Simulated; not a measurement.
Geometry relaxation, with input and output: AlH₅SO₂

The run: geometry relaxation of AlH₅SO₂. Method and program: RKS BLYP-D4/6-31G*.

The input holds or restrains some coordinates. It belongs to a series of runs on one base structure; here: pulled along the bonds that form and break, towards end A. Figures and captions count atoms from 1; the log counts them from 0 in places.

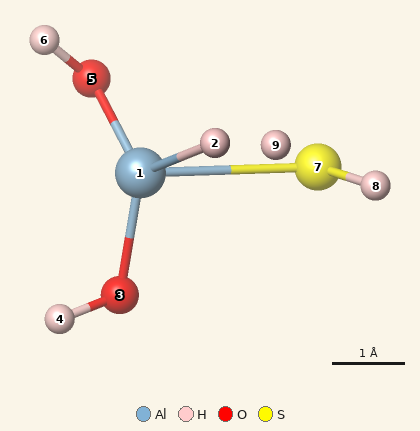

**Figure 1.** The starting structure (ball-and-stick view, seen at a tilt; atoms are numbered from 1 in the order of the input). Sticks mark near contacts.

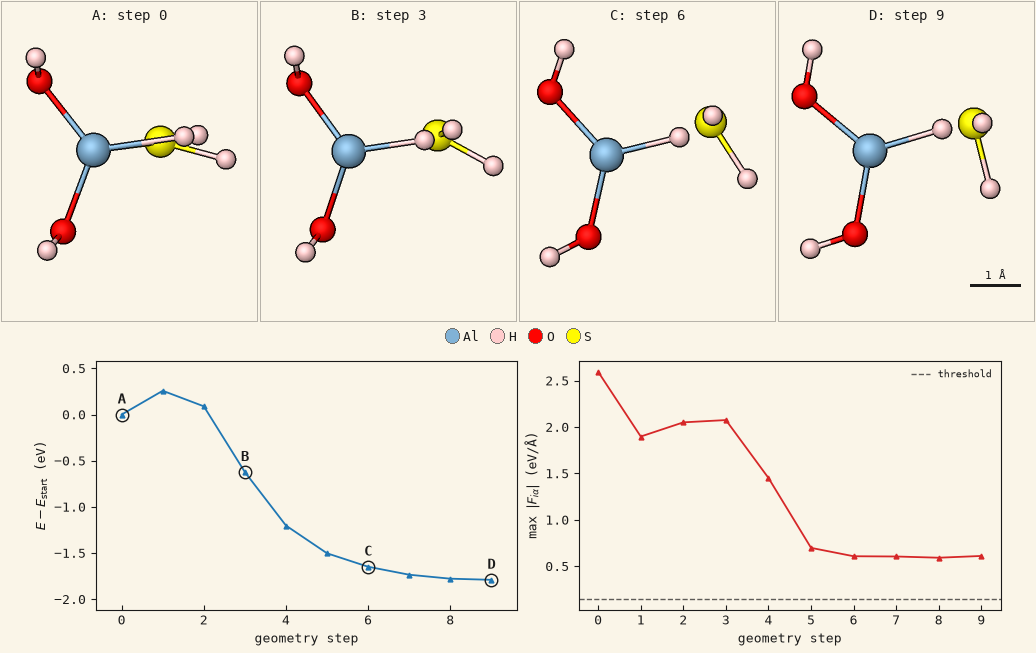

**Figure 2.** Frames of the restrained relaxation (ball-and-stick view, seen at a tilt) above the curves, on which the letters mark them (the first geometry is step 0 here and step 1 in the log).

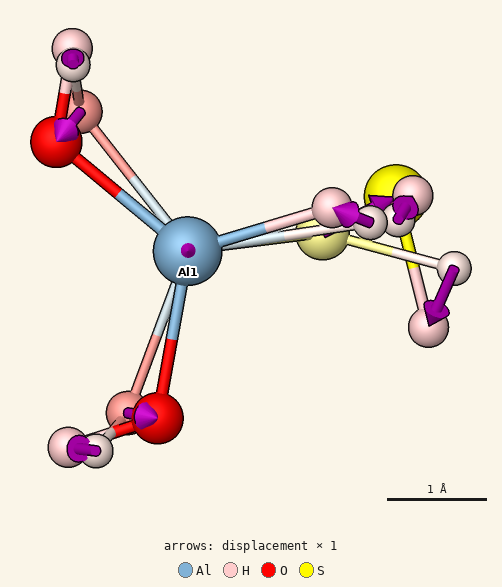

**Figure 3.** Start (faint) and end (solid) with the displacements as pink arrows, at true length (ball-and-stick view, seen at a tilt). The two geometries are laid on each other by the best rigid fit. The atom that moves furthest after the best rigid fit is S7 (0.83 Å). Largest moves by element: S 0.83 Å, H 0.78 Å, O 0.62 Å, Al 0.42 Å. Among the contacts that change: Al1–S7 2.560 → 3.457 Å, S7–H9 1.852 → 1.389 Å, Al1–H2 1.910 → 1.570 Å, Al1–O3 1.780 → 1.722 Å. New bonds form: S7–H9 (1.85 → 1.39 Å). Bonds break: Al1–S7 (2.56 → 3.46 Å). Among the angles that change: Al1–O5–H6 109.5° → 118.7°, Al1–O3–H4 109.5° → 118.5°, H2–Al1–O5 120.0° → 123.4°. Over 9 geometry steps the energy falls by 1.790 eV. Largest force component: 2.6 eV/Å at the start, 0.61 eV/Å at the end. (Atoms are counted from 1 in the order of the input.)

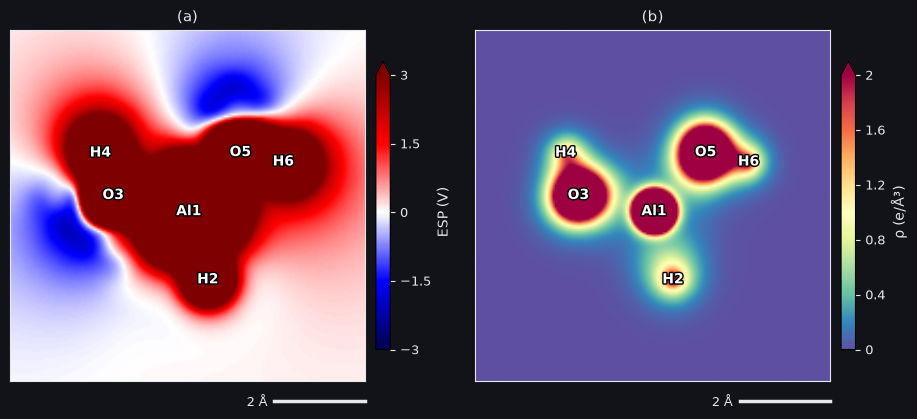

**Figure 4.** (a) molecular electrostatic potential; (b) total electron density on the plane of atoms Al1, O5 and H6. The section cuts through Al, H and O sites. Al–O (1.72 Å): ρ at the midpoint is about 0.8 e/Å³.

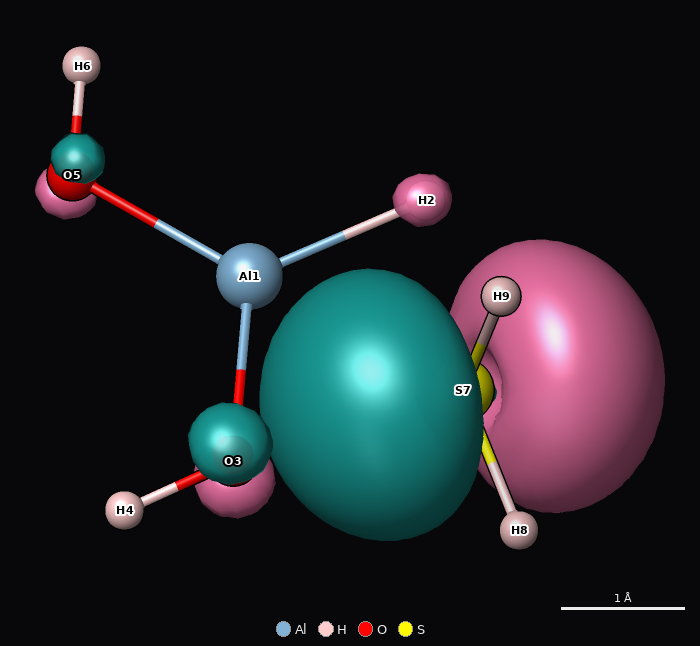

**Figure 5.** The HOMO at ±0.15 Å⁻³ᐟ² (teal and pink are the two phases), seen at an oblique angle. Its energy is −6.14 eV.

The input and output of the run follow.

**Input file**
```yaml
crystal:
  periodic: [false, false, false]
  atoms:
    - { symbol: Al, position_ang: [0.0, 0.0, 0.0] }
    - { symbol: H, position_ang: [0.0, 0.0, 1.91] }
    - { symbol: O, position_ang: [1.5415, 0.0, -0.89] }
    - { symbol: H, position_ang: [1.8414, -0.9519, -1.0449] }
    - { symbol: O, position_ang: [-1.5415, 0.0, -0.89] }
    - { symbol: H, position_ang: [-2.0512, -0.8467, -0.6815] }
    - { symbol: S, position_ang: [0.1147, 2.4267, 0.8072] }
    - { symbol: H, position_ang: [0.6673, 2.4659, 2.093] }
    - { symbol: H, position_ang: [0.0463, 0.9785, 1.9592] }
basis:
  gaussian: { orbitals: "6-31G*" }
hamiltonian:
  xc: blyp
  dispersion: d4
relax:
  f_tol: 0.15
  max_steps: 25
  restrain:
    - { distance: [0, 6], at: 3.46, k: 30.0 }
    - { distance: [8, 1], at: 1.86, k: 30.0 }
    - { distance: [0, 1], at: 1.56, k: 30.0 }
    - { distance: [8, 6], at: 1.4, k: 30.0 }
output:
  orbitals: {}
```

Launched with:
```bash
dft run input.yaml --threads 1 --pin off --max-ram 2048MiB --backend cpu --events-out ev --progress --plain --runs-dir out
```

**The program's output**
```
The last accepted step is kept in [file] (removed where the run ends without a failure and the disk answers)
Engine: dft, aarch64-unknown-linux-gnu
Functional definition: BLYP
  parameter beta = 0.0042
  parameter a = 0.04918
  parameter b = 0.132
  parameter c = 0.2533
  parameter d = 0.349
  exchange = b88_x(beta = beta)
  correlation = lyp_c(a = a, b = b, c = c, d = d)
920 factors; their error is unknown
mean field evaluation 1: about -21591.7150 eV, gradient 8.7e1 eV
mean field evaluation 2: about -21446.7557 eV, gradient 2.4e2 eV
mean field evaluation 4: about -21603.2474 eV, gradient 3.1e1 eV
mean field evaluation 8: about -21606.1808 eV, gradient 4.5e-1 eV
mean field evaluation 16: about -21606.1490 eV, gradient 8.7e-5 eV
mean field -21606.14895850 eV, -794.0113290511 hartree, gradient 9.0e-6 eV, S^2 0.000000; 0 other end points of the search recorded, 0 dependent functions left out
the calculation of the forces begins
reference -21606.14932320 eV, -794.0113424537 hartree; 25, 25 occupied and 53, 53 virtual orbitals, 920 factors
relax step   1: F+E_penalty+E_count = -21606.53654702 eV  Δ(F+E_penalty+E_count) = +0.000e0 eV  max|allowed force component| = 2.595e0 eV/Å  E_restraint = 28.64309824 eV  max|allowed force component, restraints' pulls added| = 3.558e1 eV/Å  Δτ_max = 0.0000 Å  (28 SCF iters, accepted)
  distance Al 0 - S 6 = 2.5600 Å
  distance H 8 - H 1 = 0.9808 Å
  distance Al 0 - H 1 = 1.9100 Å
  distance H 8 - S 6 = 1.8518 Å
these checks for a lower state are left out or cut short: starts, cluster_reference, orbital_swaps, neighbouring_geometries, increment
920 factors; their error is unknown
mean field -21605.92289020 eV, -794.0030211944 hartree, gradient 2.6e-5 eV, S^2 0.000000; 0 other end points of the search recorded, 0 dependent functions left out
[... from here on the field's lines of each further geometry are left out, up to the last ...]
relax step   2: F+E_penalty+E_count = -21606.27884965 eV  Δ(F+E_penalty+E_count) = +2.577e-1 eV  max|allowed force component| = 1.898e0 eV/Å  E_restraint = 12.87114463 eV  max|allowed force component, restraints' pulls added| = 2.347e1 eV/Å  Δτ_max = 0.1978 Å  (32 SCF iters, accepted)
relax step   3: F+E_penalty+E_count = -21606.44730270 eV  Δ(F+E_penalty+E_count) = -1.685e-1 eV  max|allowed force component| = 2.051e0 eV/Å  E_restraint = 3.50697882 eV  max|allowed force component, restraints' pulls added| = 1.046e1 eV/Å  Δτ_max = 0.1947 Å  (34 SCF iters, accepted)
relax step   4: F+E_penalty+E_count = -21607.15977701 eV  Δ(F+E_penalty+E_count) = -7.125e-1 eV  max|allowed force component| = 2.076e0 eV/Å  E_restraint = 0.19696445 eV  max|allowed force component, restraints' pulls added| = 1.765e0 eV/Å  Δτ_max = 0.1948 Å  (33 SCF iters, accepted)
relax step   5: F+E_penalty+E_count = -21607.73855182 eV  Δ(F+E_penalty+E_count) = -5.788e-1 eV  max|allowed force component| = 1.451e0 eV/Å  E_restraint = 0.02814091 eV  max|allowed force component, restraints' pulls added| = 1.261e0 eV/Å  Δτ_max = 0.1947 Å  (30 SCF iters, accepted)
relax step   6: F+E_penalty+E_count = -21608.03895677 eV  Δ(F+E_penalty+E_count) = -3.004e-1 eV  max|allowed force component| = 6.984e-1 eV/Å  E_restraint = 0.00826188 eV  max|allowed force component, restraints' pulls added| = 4.405e-1 eV/Å  Δτ_max = 0.1998 Å  (33 SCF iters, accepted)
relax step   7: F+E_penalty+E_count = -21608.18462054 eV  Δ(F+E_penalty+E_count) = -1.457e-1 eV  max|allowed force component| = 6.080e-1 eV/Å  E_restraint = 0.00445851 eV  max|allowed force component, restraints' pulls added| = 3.578e-1 eV/Å  Δτ_max = 0.2000 Å  (32 SCF iters, accepted)
relax step   8: F+E_penalty+E_count = -21608.27093623 eV  Δ(F+E_penalty+E_count) = -8.632e-2 eV  max|allowed force component| = 6.053e-1 eV/Å  E_restraint = 0.00430557 eV  max|allowed force component, restraints' pulls added| = 2.481e-1 eV/Å  Δτ_max = 0.1997 Å  (33 SCF iters, accepted)
relax step   9: F+E_penalty+E_count = -21608.31383124 eV  Δ(F+E_penalty+E_count) = -4.290e-2 eV  max|allowed force component| = 5.921e-1 eV/Å  E_restraint = 0.00472396 eV  max|allowed force component, restraints' pulls added| = 1.696e-1 eV/Å  Δτ_max = 0.1997 Å  (33 SCF iters, accepted)
the calculation of the forces begins
reference -21608.02294214 eV, -794.0801966798 hartree; 25, 25 occupied and 53, 53 virtual orbitals, 920 factors
relax step  10: F+E_penalty+E_count = -21608.32624229 eV  Δ(F+E_penalty+E_count) = -1.241e-2 eV  max|allowed force component| = 6.111e-1 eV/Å  E_restraint = 0.00453177 eV  max|allowed force component, restraints' pulls added| = 1.101e-1 eV/Å  Δτ_max = 0.2000 Å  (27 SCF iters, accepted)
  distance Al 0 - S 6 = 3.4567 Å
  distance H 8 - H 1 = 1.8692 Å
  distance Al 0 - H 1 = 1.5695 Å
  distance H 8 - S 6 = 1.3892 Å
920 factors; their error is unknown
mean field evaluation 96: about -21608.0318 eV, gradient 3.4e0 eV
mean field -21608.02256502 eV, -794.0801828209 hartree, gradient 1.5e-5 eV, S^2 0.000000; 1 other end points of the search recorded, 0 dependent functions left out
the calculation of the forces begins
reference -21608.02294214 eV, -794.0801966798 hartree; 25, 25 occupied and 53, 53 virtual orbitals, 920 factors
Total energy: -21608.32661941 eV, -794.0913566135 hartree
Atom 0 at    -0.003384    -0.409564     0.091727 Å, force    -0.051906     0.043436    -0.308635 eV/Å
Atom 1 at    -0.261802    -0.387738     1.639671 Å, force    -0.024930    -0.243526     0.250570 eV/Å
Atom 2 at     1.634853    -0.480722    -0.432661 Å, force     0.053134     0.028887    -0.083217 eV/Å
Atom 3 at     1.816598    -0.493450    -1.394098 Å, force    -0.028110     0.007708     0.110104 eV/Å
Atom 4 at    -1.266803    -0.528791    -1.082596 Å, force     0.096696    -0.016607     0.003778 eV/Å
Atom 5 at    -2.189129    -0.588236    -0.774086 Å, force    -0.069137     0.015759     0.006686 eV/Å
Atom 6 at    -0.138026     2.733517     1.524106 Å, force     0.049779    -0.439899     0.096884 eV/Å
Atom 7 at     1.217897     2.787915     1.664095 Å, force    -0.045661    -0.006888    -0.014989 eV/Å
Atom 8 at    -0.191703     1.439569     2.026842 Å, force     0.020135     0.611131    -0.061181 eV/Å
Dipole moment:    -0.085691    -0.093895     0.035178 e Å
```

**Trajectory as extended XYZ (Å, eV, eV/Å), 10 frames, from step=1 to step=10**
```
9
Properties=species:S:1:pos:R:3:forces:R:3 step=1 energy=-21606.53655
Al    0.0000    0.0000    0.0000    0.5908   2.5953  -0.3917
H     0.0000    0.0000    1.9100    0.0414  -0.3049   0.2086
O     1.5415    0.0000   -0.8900   -0.4805  -1.8926   0.6830
H     1.8414   -0.9519   -1.0449   -0.1111   1.0884  -0.0567
O    -1.5415    0.0000   -0.8900    0.2083  -1.6380   1.2358
H    -2.0512   -0.8467   -0.6815    0.3285   1.0676  -0.4034
S     0.1147    2.4267    0.8072   -0.1836   0.2678   0.4662
H     0.6673    2.4659    2.0930    0.3332   0.1524  -0.8134
H     0.0463    0.9785    1.9592   -0.7269  -1.3360  -0.9283
9
Properties=species:S:1:pos:R:3:forces:R:3 step=2 energy=-21606.27885
Al   -0.0013   -0.1430    0.0147    0.3885   1.8982   0.3173
H    -0.0061   -0.1413    1.8299    0.0103  -0.4154  -0.8202
O     1.5334   -0.0149   -0.8807   -0.6762  -1.3306   0.6299
H     1.8450   -0.9473   -1.0484    0.0968   0.6546  -0.1021
O    -1.5358   -0.0123   -0.8776    0.5215  -1.1798   0.9016
H    -2.0540   -0.8420   -0.6858   -0.0001   0.6694  -0.2422
S     0.1089    2.5359    0.8999   -0.6371  -1.1827   0.5714
H     0.6799    2.4690    2.1069    1.1916   0.9771   0.6294
H     0.0485    1.1684    1.9040   -0.8954  -0.0907  -1.8852
9
Properties=species:S:1:pos:R:3:forces:R:3 step=3 energy=-21606.44730
Al   -0.0033   -0.2965    0.0326    0.2776   1.9246  -0.0890
H    -0.0090   -0.2728    1.7314   -0.0168  -0.7168  -0.8160
O     1.5195   -0.0290   -0.8706   -0.9332  -1.0791   0.7210
H     1.8492   -0.9419   -1.0507    0.3575   0.2838  -0.2291
O    -1.5236   -0.0255   -0.8669    0.8351  -1.0163   0.7628
H    -2.0582   -0.8354   -0.6880   -0.3570   0.3399  -0.1782
S     0.0978    2.6255    0.9969   -1.0617  -1.6236  -0.0420
H     0.7088    2.4940    2.1315    2.0510   1.5055   1.8584
H     0.0372    1.3542    1.8469   -1.1524   0.3821  -1.9879
9
Properties=species:S:1:pos:R:3:forces:R:3 step=4 energy=-21607.15978
Al   -0.0026   -0.4360    0.0268    0.2229   2.0756  -0.9916
H    -0.0016   -0.3859    1.6102   -0.0527  -0.6837   0.1973
O     1.5019   -0.0697   -0.8544   -0.8566  -0.9626   0.6210
H     1.8751   -0.9522   -1.0649    0.4924   0.1071  -0.2931
O    -1.4995   -0.0672   -0.8630    0.7713  -0.9895   0.5934
H    -2.0898   -0.8321   -0.6875   -0.4871   0.2251  -0.1376
S     0.0599    2.7256    1.1310   -0.4706  -1.3174   0.4381
H     0.8315    2.6279    2.2020    1.4025   1.3266   0.8093
H    -0.0564    1.4621    1.7628   -1.0220   0.2189  -1.2368
9
Properties=species:S:1:pos:R:3:forces:R:3 step=5 energy=-21607.73855
Al    0.0042   -0.4223    0.0034    0.1396   1.4514  -0.8279
H    -0.0081   -0.4302    1.5812   -0.0624  -0.5229   0.2414
O     1.5099   -0.1167   -0.8558   -0.5499  -0.7093   0.4094
H     1.9118   -0.9803   -1.0855    0.3423   0.1266  -0.2096
O    -1.4857   -0.1234   -0.8899    0.4263  -0.8470   0.4401
H    -2.1325   -0.8331   -0.6745   -0.2212   0.3215  -0.1050
S     0.0161    2.7714    1.2520    0.1650  -1.1364   0.8187
H     0.9643    2.7649    2.2407    0.1380   0.5324  -0.2411
H    -0.1616    1.4421    1.6913   -0.3776   0.7838  -0.5260
9
Properties=species:S:1:pos:R:3:forces:R:3 step=6 energy=-21608.03896
Al    0.0539   -0.3130   -0.0376   -0.1401   0.0963  -0.5367
H    -0.0660   -0.4052    1.5297    0.0856  -0.2009   0.2827
O     1.6012   -0.2492   -0.8229   -0.1239  -0.3684   0.0767
H     2.0065   -1.0521   -1.2218   -0.2396   0.3916   0.1013
O    -1.4476   -0.2403   -0.9218    0.0757  -0.3916   0.0650
H    -2.2213   -0.7543   -0.5891    0.3812   0.3489  -0.0461
S    -0.0930    2.8096    1.4150    0.1906  -0.6984   0.2927
H     1.0275    2.8260    2.2054   -0.0941   0.1483  -0.1960
H    -0.2428    1.4509    1.7061   -0.1353   0.6741  -0.0394
9
Properties=species:S:1:pos:R:3:forces:R:3 step=7 energy=-21608.18462
Al    0.0664   -0.3587   -0.0229    0.1285   0.2484  -0.0600
H    -0.0964   -0.3877    1.5388   -0.0259  -0.2226   0.3054
O     1.6659   -0.3137   -0.6580    0.0537  -0.3578  -0.1354
H     1.9330   -0.9433   -1.3600   -0.0724   0.2862   0.0494
O    -1.3512   -0.3593   -1.0033   -0.1309  -0.1689  -0.0903
H    -2.1824   -0.5677   -0.5283    0.0499   0.0530  -0.1105
S    -0.1564    2.7606    1.4443    0.0854  -0.4165   0.1405
H     1.0866    2.8026    2.0188   -0.1565  -0.0299  -0.1078
H    -0.3470    1.4396    1.8336    0.0681   0.6080   0.0086
9
Properties=species:S:1:pos:R:3:forces:R:3 step=8 energy=-21608.27094
Al    0.0512   -0.3708    0.0236    0.0152   0.0972  -0.2935
H    -0.1903   -0.3534    1.5751    0.0311  -0.2103   0.2711
O     1.6708   -0.3982   -0.5674   -0.0002  -0.2481  -0.1553
H     1.8553   -0.7836   -1.4514   -0.0830   0.2317   0.2088
O    -1.3002   -0.4810   -1.0533    0.0668  -0.0500   0.0186
H    -2.1687   -0.5904   -0.6185   -0.0310   0.0043  -0.0715
S    -0.1325    2.7648    1.4656    0.1395  -0.4044   0.1793
H     1.1506    2.8122    1.9484   -0.2005  -0.0255  -0.1126
H    -0.3177    1.4728    1.9407    0.0620   0.6053  -0.0448
9
Properties=species:S:1:pos:R:3:forces:R:3 step=9 energy=-21608.31383
Al    0.0169   -0.3969    0.0512    0.0747   0.0115  -0.2439
H    -0.2378   -0.3348    1.5989   -0.0087  -0.2415   0.2489
O     1.6479   -0.4815   -0.4973   -0.0410   0.0093   0.1696
H     1.8169   -0.5876   -1.4499    0.0160   0.0176  -0.1313
O    -1.2764   -0.5762   -1.0819   -0.0608   0.0200   0.0389
H    -2.1790   -0.5989   -0.7064    0.0160  -0.0033  -0.0853
S    -0.1064    2.7532    1.4714    0.0471  -0.3951   0.1635
H     1.2016    2.8092    1.8623   -0.0871  -0.0105  -0.0698
H    -0.2654    1.4861    2.0147    0.0437   0.5921  -0.0906
9
Properties=species:S:1:pos:R:3:forces:R:3 step=10 energy=-21608.32624
Al   -0.0034   -0.4096    0.0917   -0.0519   0.0434  -0.3086
H    -0.2618   -0.3877    1.6397   -0.0249  -0.2435   0.2506
O     1.6349   -0.4807   -0.4327    0.0531   0.0289  -0.0832
H     1.8166   -0.4934   -1.3941   -0.0281   0.0077   0.1101
O    -1.2668   -0.5288   -1.0826    0.0967  -0.0166   0.0038
H    -2.1891   -0.5882   -0.7741   -0.0691   0.0158   0.0067
S    -0.1380    2.7335    1.5241    0.0498  -0.4399   0.0969
H     1.2179    2.7879    1.6641   -0.0457  -0.0069  -0.0150
H    -0.1917    1.4396    2.0268    0.0201   0.6111  -0.0612
```

**Key numbers**

- outcome: converged under the restraints of the input
- total energy: −21608.3266 eV
- mean-field energy: −21608.0229 eV
- largest force (length of the vector) at the end, held atoms and coordinates included: 0.615 eV/Å
- hardware: 1 thread of Arm Neoverse V1, 24 GiB of memory available, shared host
- wall time: 29 s
- peak memory: 0.12 GiB
